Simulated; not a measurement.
# Molecular dynamics of GeH3OF (part 1 of 4)

The run: molecular dynamics of GeH3OF. Method and program: RKS PBE/def2-SVP.

It belongs to a series of runs on one base structure; here: dynamics from the start.

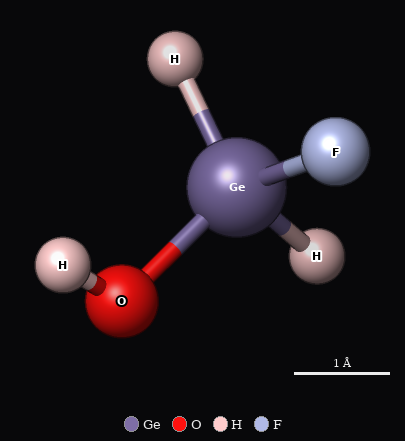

**Figure 1.** The input geometry (ball-and-stick view, seen at a tilt). Sticks mark near contacts. Bond lengths as drawn: F–Ge 1.76 Å, Ge–H 1.54 to 1.55 Å, Ge–O 1.78 Å and H–O 0.98 Å.

Input file:
```yaml
crystal:
  periodic: [false, false, false]
  atoms:
    - { symbol: Ge, position_ang: [0.013723, -0.074779, -0.017455] }
    - { symbol: O, position_ang: [0.025613, -0.061818, 1.766757] }
    - { symbol: H, position_ang: [-0.870729, -0.183114, 2.131899] }
    - { symbol: H, position_ang: [1.491814, 0.051526, -0.433271] }
    - { symbol: F, position_ang: [-0.839679, 1.363176, -0.570053] }
    - { symbol: H, position_ang: [-0.789942, -1.270292, -0.592577] }
basis:
  gaussian: { orbitals: def2-SVP }
hamiltonian:
  xc: pbe
md:
  timestep: 0.5
  n_steps: 250
  ensemble: nve
  temperature: 300.0
  initial_velocities: maxwell_boltzmann
  seed: 12414
```

Hardware: 1 thread of Arm Neoverse V2, 24 GiB of memory available, shared host.

Launched with:
```bash
dft run input.yaml --threads 1 --pin off --max-ram 2048MiB --backend cpu --events-out ev --progress --plain --runs-dir out
```

The program's output:
```
Engine: dft, aarch64-unknown-linux-gnu
Functional definition: PBE
  parameter kappa = 0.804
  parameter beta = 0.06672455060314922
  exchange = pbe_x(kappa = kappa, mu = beta*pi^2/3)
  correlation = pbe_c(beta = beta)
816 factors; their error is unknown
mean field evaluation 1: about -61301.2392 eV, gradient 6.5e1 eV
mean field evaluation 2: about -61254.5780 eV, gradient 1.6e2 eV
mean field evaluation 4: about -61307.5477 eV, gradient 1.8e1 eV
mean field evaluation 8: about -61308.0526 eV, gradient 2.2e-1 eV
mean field evaluation 16: about -61308.0045 eV, gradient 6.3e-5 eV
mean field -61308.00450726 eV, -2253.0276095840 hartree, gradient 6.3e-5 eV, S^2 0.000000; 0 other end points of the search recorded, 0 dependent functions left out
the calculation of the forces begins
reference -61308.00453638 eV, -2253.0276106538 hartree; 26, 26 occupied and 49, 49 virtual orbitals, 816 factors
md step     0: t =     0.00 fs  T =   300.0 K  F+E_penalty+E_count = -61308.00450726 eV  E_kin = 0.155112 eV  conserved = -61307.84939527 eV  (24 SCF iters)
these checks for a lower state are left out or cut short: starts, cluster_reference, orbital_swaps, neighbouring_geometries, increment
816 factors; their error is unknown
mean field -61307.99760572 eV, -2253.0273559570 hartree, gradient 4.6e-5 eV, S^2 0.000000; 0 other end points of the search recorded, 0 dependent functions left out
the calculation of the forces begins
reference -61307.99763494 eV, -2253.0273570307 hartree; 26, 26 occupied and 49, 49 virtual orbitals, 816 factors
md step     1: t =     0.50 fs  T =   287.1 K  F+E_penalty+E_count = -61307.99760572 eV  E_kin = 0.148450 eV  conserved = -61307.84915589 eV  (25 SCF iters)
[... from here on the SCF iterations and repeated set-up lines of each step are left out, up to the last step ...]
md step     2: t =     1.00 fs  T =   253.6 K  F+E_penalty+E_count = -61307.97987226 eV  E_kin = 0.131133 eV  conserved = -61307.84873969 eV  (25 SCF iters)
md step     3: t =     1.50 fs  T =   211.3 K  F+E_penalty+E_count = -61307.95757909 eV  E_kin = 0.109263 eV  conserved = -61307.84831575 eV  (25 SCF iters)
md step     4: t =     2.00 fs  T =   172.7 K  F+E_penalty+E_count = -61307.93729797 eV  E_kin = 0.089294 eV  conserved = -61307.84800396 eV  (25 SCF iters)
md step     5: t =     2.50 fs  T =   147.1 K  F+E_penalty+E_count = -61307.92393370 eV  E_kin = 0.076065 eV  conserved = -61307.84786918 eV  (25 SCF iters)
md step     6: t =     3.00 fs  T =   138.6 K  F+E_penalty+E_count = -61307.91961263 eV  E_kin = 0.071679 eV  conserved = -61307.84793391 eV  (26 SCF iters)
md step     7: t =     3.50 fs  T =   145.3 K  F+E_penalty+E_count = -61307.92331923 eV  E_kin = 0.075143 eV  conserved = -61307.84817609 eV  (25 SCF iters)
md step     8: t =     4.00 fs  T =   160.0 K  F+E_penalty+E_count = -61307.93127268 eV  E_kin = 0.082748 eV  conserved = -61307.84852475 eV  (25 SCF iters)
md step     9: t =     4.50 fs  T =   172.7 K  F+E_penalty+E_count = -61307.93813932 eV  E_kin = 0.089291 eV  conserved = -61307.84884878 eV  (25 SCF iters)
md step    10: t =     5.00 fs  T =   174.4 K  F+E_penalty+E_count = -61307.93914311 eV  E_kin = 0.090162 eV  conserved = -61307.84898090 eV  (25 SCF iters)
md step    11: t =     5.50 fs  T =   162.1 K  F+E_penalty+E_count = -61307.93261879 eV  E_kin = 0.083817 eV  conserved = -61307.84880199 eV  (25 SCF iters)
md step    12: t =     6.00 fs  T =   141.8 K  F+E_penalty+E_count = -61307.92166539 eV  E_kin = 0.073298 eV  conserved = -61307.84836722 eV  (25 SCF iters)
md step    13: t =     6.50 fs  T =   126.0 K  F+E_penalty+E_count = -61307.91308911 eV  E_kin = 0.065134 eV  conserved = -61307.84795554 eV  (25 SCF iters)
md step    14: t =     7.00 fs  T =   126.2 K  F+E_penalty+E_count = -61307.91315722 eV  E_kin = 0.065266 eV  conserved = -61307.84789127 eV  (25 SCF iters)
md step    15: t =     7.50 fs  T =   144.2 K  F+E_penalty+E_count = -61307.92281241 eV  E_kin = 0.074554 eV  conserved = -61307.84825801 eV  (25 SCF iters)
md step    16: t =     8.00 fs  T =   169.5 K  F+E_penalty+E_count = -61307.93646564 eV  E_kin = 0.087655 eV  conserved = -61307.84881034 eV  (25 SCF iters)
md step    17: t =     8.50 fs  T =   186.4 K  F+E_penalty+E_count = -61307.94558667 eV  E_kin = 0.096386 eV  conserved = -61307.84920027 eV  (25 SCF iters)
md step    18: t =     9.00 fs  T =   183.1 K  F+E_penalty+E_count = -61307.94392001 eV  E_kin = 0.094677 eV  conserved = -61307.84924306 eV  (25 SCF iters)
md step    19: t =     9.50 fs  T =   157.6 K  F+E_penalty+E_count = -61307.93045010 eV  E_kin = 0.081477 eV  conserved = -61307.84897342 eV  (25 SCF iters)
md step    20: t =    10.00 fs  T =   117.0 K  F+E_penalty+E_count = -61307.90906504 eV  E_kin = 0.060519 eV  conserved = -61307.84854642 eV  (25 SCF iters)
md step    21: t =    10.50 fs  T =    73.8 K  F+E_penalty+E_count = -61307.88627707 eV  E_kin = 0.038154 eV  conserved = -61307.84812353 eV  (25 SCF iters)
md step    22: t =    11.00 fs  T =    40.4 K  F+E_penalty+E_count = -61307.86868618 eV  E_kin = 0.020864 eV  conserved = -61307.84782201 eV  (25 SCF iters)
md step    23: t =    11.50 fs  T =    25.8 K  F+E_penalty+E_count = -61307.86105190 eV  E_kin = 0.013342 eV  conserved = -61307.84770987 eV  (26 SCF iters)
md step    24: t =    12.00 fs  T =    33.5 K  F+E_penalty+E_count = -61307.86514763 eV  E_kin = 0.017335 eV  conserved = -61307.84781230 eV  (26 SCF iters)
md step    25: t =    12.50 fs  T =    60.4 K  F+E_penalty+E_count = -61307.87934965 eV  E_kin = 0.031239 eV  conserved = -61307.84811024 eV  (25 SCF iters)
md step    26: t =    13.00 fs  T =    97.6 K  F+E_penalty+E_count = -61307.89899101 eV  E_kin = 0.050462 eV  conserved = -61307.84852882 eV  (25 SCF iters)
md step    27: t =    13.50 fs  T =   132.9 K  F+E_penalty+E_count = -61307.91762776 eV  E_kin = 0.068699 eV  conserved = -61307.84892904 eV  (25 SCF iters)
md step    28: t =    14.00 fs  T =   155.0 K  F+E_penalty+E_count = -61307.92927579 eV  E_kin = 0.080145 eV  conserved = -61307.84913059 eV  (25 SCF iters)
md step    29: t =    14.50 fs  T =   158.9 K  F+E_penalty+E_count = -61307.93116141 eV  E_kin = 0.082162 eV  conserved = -61307.84899921 eV  (25 SCF iters)
md step    30: t =    15.00 fs  T =   149.0 K  F+E_penalty+E_count = -61307.92561090 eV  E_kin = 0.077034 eV  conserved = -61307.84857734 eV  (25 SCF iters)
md step    31: t =    15.50 fs  T =   137.4 K  F+E_penalty+E_count = -61307.91919859 eV  E_kin = 0.071062 eV  conserved = -61307.84813657 eV  (25 SCF iters)
md step    32: t =    16.00 fs  T =   136.5 K  F+E_penalty+E_count = -61307.91859185 eV  E_kin = 0.070582 eV  conserved = -61307.84801023 eV  (25 SCF iters)
md step    33: t =    16.50 fs  T =   149.6 K  F+E_penalty+E_count = -61307.92566239 eV  E_kin = 0.077366 eV  conserved = -61307.84829650 eV  (25 SCF iters)
md step    34: t =    17.00 fs  T =   168.8 K  F+E_penalty+E_count = -61307.93606485 eV  E_kin = 0.087301 eV  conserved = -61307.84876378 eV  (25 SCF iters)
md step    35: t =    17.50 fs  T =   180.9 K  F+E_penalty+E_count = -61307.94260602 eV  E_kin = 0.093530 eV  conserved = -61307.84907566 eV  (25 SCF iters)
md step    36: t =    18.00 fs  T =   176.4 K  F+E_penalty+E_count = -61307.94026178 eV  E_kin = 0.091202 eV  conserved = -61307.84905968 eV  (25 SCF iters)
md step    37: t =    18.50 fs  T =   155.0 K  F+E_penalty+E_count = -61307.92892919 eV  E_kin = 0.080163 eV  conserved = -61307.84876646 eV  (25 SCF iters)
md step    38: t =    19.00 fs  T =   124.7 K  F+E_penalty+E_count = -61307.91286021 eV  E_kin = 0.064498 eV  conserved = -61307.84836178 eV  (25 SCF iters)
md step    39: t =    19.50 fs  T =    97.1 K  F+E_penalty+E_count = -61307.89822470 eV  E_kin = 0.050220 eV  conserved = -61307.84800490 eV  (26 SCF iters)
md step    40: t =    20.00 fs  T =    82.7 K  F+E_penalty+E_count = -61307.89058093 eV  E_kin = 0.042778 eV  conserved = -61307.84780246 eV  (26 SCF iters)
md step    41: t =    20.50 fs  T =    87.7 K  F+E_penalty+E_count = -61307.89312431 eV  E_kin = 0.045322 eV  conserved = -61307.84780223 eV  (26 SCF iters)
md step    42: t =    21.00 fs  T =   111.9 K  F+E_penalty+E_count = -61307.90586024 eV  E_kin = 0.057854 eV  conserved = -61307.84800577 eV  (25 SCF iters)
md step    43: t =    21.50 fs  T =   149.3 K  F+E_penalty+E_count = -61307.92556497 eV  E_kin = 0.077192 eV  conserved = -61307.84837273 eV  (25 SCF iters)
md step    44: t =    22.00 fs  T =   188.9 K  F+E_penalty+E_count = -61307.94648264 eV  E_kin = 0.097672 eV  conserved = -61307.84881032 eV  (25 SCF iters)
md step    45: t =    22.50 fs  T =   218.0 K  F+E_penalty+E_count = -61307.96186819 eV  E_kin = 0.112696 eV  conserved = -61307.84917204 eV  (25 SCF iters)
md step    46: t =    23.00 fs  T =   226.5 K  F+E_penalty+E_count = -61307.96637923 eV  E_kin = 0.117101 eV  conserved = -61307.84927793 eV  (25 SCF iters)
md step    47: t =    23.50 fs  T =   212.3 K  F+E_penalty+E_count = -61307.95879702 eV  E_kin = 0.109781 eV  conserved = -61307.84901642 eV  (25 SCF iters)
md step    48: t =    24.00 fs  T =   183.8 K  F+E_penalty+E_count = -61307.94352591 eV  E_kin = 0.095044 eV  conserved = -61307.84848227 eV  (25 SCF iters)
md step    49: t =    24.50 fs  T =   156.5 K  F+E_penalty+E_count = -61307.92893816 eV  E_kin = 0.080937 eV  conserved = -61307.84800156 eV  (25 SCF iters)
md step    50: t =    25.00 fs  T =   144.1 K  F+E_penalty+E_count = -61307.92240744 eV  E_kin = 0.074493 eV  conserved = -61307.84791399 eV  (25 SCF iters)
md step    51: t =    25.50 fs  T =   149.0 K  F+E_penalty+E_count = -61307.92532359 eV  E_kin = 0.077063 eV  conserved = -61307.84826084 eV  (25 SCF iters)
md step    52: t =    26.00 fs  T =   162.0 K  F+E_penalty+E_count = -61307.93248480 eV  E_kin = 0.083739 eV  conserved = -61307.84874627 eV  (25 SCF iters)
md step    53: t =    26.50 fs  T =   169.0 K  F+E_penalty+E_count = -61307.93640691 eV  E_kin = 0.087385 eV  conserved = -61307.84902216 eV  (25 SCF iters)
md step    54: t =    27.00 fs  T =   161.7 K  F+E_penalty+E_count = -61307.93255433 eV  E_kin = 0.083602 eV  conserved = -61307.84895204 eV  (25 SCF iters)
md step    55: t =    27.50 fs  T =   141.1 K  F+E_penalty+E_count = -61307.92160177 eV  E_kin = 0.072974 eV  conserved = -61307.84862760 eV  (25 SCF iters)
md step    56: t =    28.00 fs  T =   116.1 K  F+E_penalty+E_count = -61307.90825574 eV  E_kin = 0.060022 eV  conserved = -61307.84823413 eV  (25 SCF iters)
md step    57: t =    28.50 fs  T =    97.8 K  F+E_penalty+E_count = -61307.89848924 eV  E_kin = 0.050557 eV  conserved = -61307.84793224 eV  (25 SCF iters)
md step    58: t =    29.00 fs  T =    95.1 K  F+E_penalty+E_count = -61307.89699056 eV  E_kin = 0.049175 eV  conserved = -61307.84781577 eV  (25 SCF iters)
md step    59: t =    29.50 fs  T =   111.6 K  F+E_penalty+E_count = -61307.90559724 eV  E_kin = 0.057683 eV  conserved = -61307.84791449 eV  (25 SCF iters)
md step    60: t =    30.00 fs  T =   144.2 K  F+E_penalty+E_count = -61307.92275516 eV  E_kin = 0.074548 eV  conserved = -61307.84820765 eV  (25 SCF iters)
md step    61: t =    30.50 fs  T =   184.1 K  F+E_penalty+E_count = -61307.94383717 eV  E_kin = 0.095207 eV  conserved = -61307.84863006 eV  (25 SCF iters)
md step    62: t =    31.00 fs  T =   218.9 K  F+E_penalty+E_count = -61307.96225194 eV  E_kin = 0.113190 eV  conserved = -61307.84906239 eV  (25 SCF iters)
md step    63: t =    31.50 fs  T =   236.1 K  F+E_penalty+E_count = -61307.97140414 eV  E_kin = 0.122069 eV  conserved = -61307.84933541 eV  (25 SCF iters)
md step    64: t =    32.00 fs  T =   228.4 K  F+E_penalty+E_count = -61307.96736036 eV  E_kin = 0.118081 eV  conserved = -61307.84927967 eV  (25 SCF iters)
md step    65: t =    32.50 fs  T =   198.3 K  F+E_penalty+E_count = -61307.95136143 eV  E_kin = 0.102518 eV  conserved = -61307.84884381 eV  (25 SCF iters)
md step    66: t =    33.00 fs  T =   158.9 K  F+E_penalty+E_count = -61307.93038536 eV  E_kin = 0.082171 eV  conserved = -61307.84821428 eV  (25 SCF iters)
md step    67: t =    33.50 fs  T =   128.4 K  F+E_penalty+E_count = -61307.91413885 eV  E_kin = 0.066369 eV  conserved = -61307.84776989 eV  (25 SCF iters)
md step    68: t =    34.00 fs  T =   119.1 K  F+E_penalty+E_count = -61307.90938631 eV  E_kin = 0.061589 eV  conserved = -61307.84779710 eV  (25 SCF iters)
md step    69: t =    34.50 fs  T =   130.6 K  F+E_penalty+E_count = -61307.91576366 eV  E_kin = 0.067534 eV  conserved = -61307.84822989 eV  (25 SCF iters)
md step    70: t =    35.00 fs  T =   150.9 K  F+E_penalty+E_count = -61307.92673403 eV  E_kin = 0.078012 eV  conserved = -61307.84872213 eV  (25 SCF iters)
md step    71: t =    35.50 fs  T =   165.7 K  F+E_penalty+E_count = -61307.93463111 eV  E_kin = 0.085661 eV  conserved = -61307.84896976 eV  (25 SCF iters)
md step    72: t =    36.00 fs  T =   167.1 K  F+E_penalty+E_count = -61307.93531007 eV  E_kin = 0.086411 eV  conserved = -61307.84889888 eV  (25 SCF iters)
md step    73: t =    36.50 fs  T =   156.4 K  F+E_penalty+E_count = -61307.92949058 eV  E_kin = 0.080869 eV  conserved = -61307.84862175 eV  (25 SCF iters)
md step    74: t =    37.00 fs  T =   141.0 K  F+E_penalty+E_count = -61307.92122167 eV  E_kin = 0.072920 eV  conserved = -61307.84830193 eV  (25 SCF iters)
md step    75: t =    37.50 fs  T =   130.2 K  F+E_penalty+E_count = -61307.91538919 eV  E_kin = 0.067322 eV  conserved = -61307.84806737 eV  (25 SCF iters)
md step    76: t =    38.00 fs  T =   130.9 K  F+E_penalty+E_count = -61307.91565514 eV  E_kin = 0.067667 eV  conserved = -61307.84798805 eV  (25 SCF iters)
md step    77: t =    38.50 fs  T =   145.4 K  F+E_penalty+E_count = -61307.92326375 eV  E_kin = 0.075178 eV  conserved = -61307.84808531 eV  (25 SCF iters)
md step    78: t =    39.00 fs  T =   170.8 K  F+E_penalty+E_count = -61307.93664436 eV  E_kin = 0.088298 eV  conserved = -61307.84834607 eV  (25 SCF iters)
md step    79: t =    39.50 fs  T =   199.1 K  F+E_penalty+E_count = -61307.95167586 eV  E_kin = 0.102965 eV  conserved = -61307.84871110 eV  (25 SCF iters)
md step    80: t =    40.00 fs  T =   219.7 K  F+E_penalty+E_count = -61307.96267845 eV  E_kin = 0.113608 eV  conserved = -61307.84907094 eV  (25 SCF iters)
md step    81: t =    40.50 fs  T =   222.3 K  F+E_penalty+E_count = -61307.96421677 eV  E_kin = 0.114949 eV  conserved = -61307.84926815 eV  (25 SCF iters)
md step    82: t =    41.00 fs  T =   201.9 K  F+E_penalty+E_count = -61307.95356068 eV  E_kin = 0.104407 eV  conserved = -61307.84915334 eV  (25 SCF iters)
md step    83: t =    41.50 fs  T =   162.8 K  F+E_penalty+E_count = -61307.93287751 eV  E_kin = 0.084178 eV  conserved = -61307.84869942 eV  (25 SCF iters)
md step    84: t =    42.00 fs  T =   118.6 K  F+E_penalty+E_count = -61307.90942828 eV  E_kin = 0.061324 eV  conserved = -61307.84810388 eV  (25 SCF iters)
md step    85: t =    42.50 fs  T =    86.5 K  F+E_penalty+E_count = -61307.89242898 eV  E_kin = 0.044709 eV  conserved = -61307.84771973 eV  (25 SCF iters)
md step    86: t =    43.00 fs  T =    77.3 K  F+E_penalty+E_count = -61307.88777111 eV  E_kin = 0.039985 eV  conserved = -61307.84778561 eV  (25 SCF iters)
md step    87: t =    43.50 fs  T =    89.6 K  F+E_penalty+E_count = -61307.89451827 eV  E_kin = 0.046307 eV  conserved = -61307.84821173 eV  (25 SCF iters)
md step    88: t =    44.00 fs  T =   111.2 K  F+E_penalty+E_count = -61307.90618586 eV  E_kin = 0.057507 eV  conserved = -61307.84867855 eV  (25 SCF iters)
md step    89: t =    44.50 fs  T =   128.7 K  F+E_penalty+E_count = -61307.91544112 eV  E_kin = 0.066521 eV  conserved = -61307.84892020 eV  (25 SCF iters)
md step    90: t =    45.00 fs  T =   134.1 K  F+E_penalty+E_count = -61307.91819257 eV  E_kin = 0.069313 eV  conserved = -61307.84888001 eV  (25 SCF iters)
md step    91: t =    45.50 fs  T =   127.7 K  F+E_penalty+E_count = -61307.91466861 eV  E_kin = 0.066010 eV  conserved = -61307.84865900 eV  (25 SCF iters)
md step    92: t =    46.00 fs  T =   115.3 K  F+E_penalty+E_count = -61307.90803645 eV  E_kin = 0.059639 eV  conserved = -61307.84839751 eV  (25 SCF iters)
md step    93: t =    46.50 fs  T =   104.6 K  F+E_penalty+E_count = -61307.90227038 eV  E_kin = 0.054070 eV  conserved = -61307.84819998 eV  (25 SCF iters)
md step    94: t =    47.00 fs  T =   101.2 K  F+E_penalty+E_count = -61307.90044865 eV  E_kin = 0.052327 eV  conserved = -61307.84812204 eV  (25 SCF iters)
md step    95: t =    47.50 fs  T =   107.6 K  F+E_penalty+E_count = -61307.90379136 eV  E_kin = 0.055610 eV  conserved = -61307.84818173 eV  (25 SCF iters)
md step    96: t =    48.00 fs  T =   121.8 K  F+E_penalty+E_count = -61307.91133080 eV  E_kin = 0.062962 eV  conserved = -61307.84836883 eV  (25 SCF iters)
md step    97: t =    48.50 fs  T =   138.2 K  F+E_penalty+E_count = -61307.92009747 eV  E_kin = 0.071457 eV  conserved = -61307.84864023 eV  (25 SCF iters)
md step    98: t =    49.00 fs  T =   148.9 K  F+E_penalty+E_count = -61307.92587926 eV  E_kin = 0.076972 eV  conserved = -61307.84890704 eV  (25 SCF iters)
md step    99: t =    49.50 fs  T =   146.3 K  F+E_penalty+E_count = -61307.92470127 eV  E_kin = 0.075667 eV  conserved = -61307.84903466 eV  (25 SCF iters)
md step   100: t =    50.00 fs  T =   127.7 K  F+E_penalty+E_count = -61307.91493139 eV  E_kin = 0.066040 eV  conserved = -61307.84889156 eV  (25 SCF iters)
md step   101: t =    50.50 fs  T =    98.1 K  F+E_penalty+E_count = -61307.89918829 eV  E_kin = 0.050730 eV  conserved = -61307.84845824 eV  (25 SCF iters)
md step   102: t =    51.00 fs  T =    70.6 K  F+E_penalty+E_count = -61307.88441681 eV  E_kin = 0.036489 eV  conserved = -61307.84792776 eV  (25 SCF iters)
md step   103: t =    51.50 fs  T =    60.3 K  F+E_penalty+E_count = -61307.87882056 eV  E_kin = 0.031184 eV  conserved = -61307.84763671 eV  (25 SCF iters)
md step   104: t =    52.00 fs  T =    75.4 K  F+E_penalty+E_count = -61307.88680497 eV  E_kin = 0.038997 eV  conserved = -61307.84780808 eV  (26 SCF iters)
md step   105: t =    52.50 fs  T =   111.0 K  F+E_penalty+E_count = -61307.90574711 eV  E_kin = 0.057414 eV  conserved = -61307.84833278 eV  (25 SCF iters)
md step   106: t =    53.00 fs  T =   152.3 K  F+E_penalty+E_count = -61307.92759734 eV  E_kin = 0.078728 eV  conserved = -61307.84886967 eV  (25 SCF iters)
md step   107: t =    53.50 fs  T =   183.3 K  F+E_penalty+E_count = -61307.94392226 eV  E_kin = 0.094787 eV  conserved = -61307.84913555 eV  (25 SCF iters)
md step   108: t =    54.00 fs  T =   195.7 K  F+E_penalty+E_count = -61307.95025451 eV  E_kin = 0.101186 eV  conserved = -61307.84906878 eV  (25 SCF iters)
md step   109: t =    54.50 fs  T =   190.4 K  F+E_penalty+E_count = -61307.94723008 eV  E_kin = 0.098446 eV  conserved = -61307.84878445 eV  (25 SCF iters)
md step   110: t =    55.00 fs  T =   175.2 K  F+E_penalty+E_count = -61307.93901898 eV  E_kin = 0.090576 eV  conserved = -61307.84844334 eV  (25 SCF iters)
md step   111: t =    55.50 fs  T =   159.9 K  F+E_penalty+E_count = -61307.93086581 eV  E_kin = 0.082693 eV  conserved = -61307.84817259 eV  (25 SCF iters)
md step   112: t =    56.00 fs  T =   152.8 K  F+E_penalty+E_count = -61307.92702990 eV  E_kin = 0.078984 eV  conserved = -61307.84804544 eV  (25 SCF iters)
md step   113: t =    56.50 fs  T =   157.5 K  F+E_penalty+E_count = -61307.92954640 eV  E_kin = 0.081458 eV  conserved = -61307.84808825 eV  (25 SCF iters)
md step   114: t =    57.00 fs  T =   173.0 K  F+E_penalty+E_count = -61307.93775825 eV  E_kin = 0.089468 eV  conserved = -61307.84829001 eV  (25 SCF iters)
md step   115: t =    57.50 fs  T =   193.2 K  F+E_penalty+E_count = -61307.94851085 eV  E_kin = 0.099913 eV  conserved = -61307.84859809 eV  (25 SCF iters)
md step   116: t =    58.00 fs  T =   209.2 K  F+E_penalty+E_count = -61307.95705157 eV  E_kin = 0.108143 eV  conserved = -61307.84890874 eV  (25 SCF iters)
md step   117: t =    58.50 fs  T =   212.1 K  F+E_penalty+E_count = -61307.95874090 eV  E_kin = 0.109671 eV  conserved = -61307.84907015 eV  (25 SCF iters)
md step   118: t =    59.00 fs  T =   198.2 K  F+E_penalty+E_count = -61307.95142413 eV  E_kin = 0.102487 eV  conserved = -61307.84893754 eV  (25 SCF iters)
md step   119: t =    59.50 fs  T =   172.2 K  F+E_penalty+E_count = -61307.93753677 eV  E_kin = 0.089044 eV  conserved = -61307.84849265 eV  (25 SCF iters)
```

Cost: the PBE/def2-SVP dynamics run behind this (6 atoms in its input) took 5.6 min of wall time on one thread of Arm Neoverse V2. The machine was shared, so the time is rough. The program was a development build.
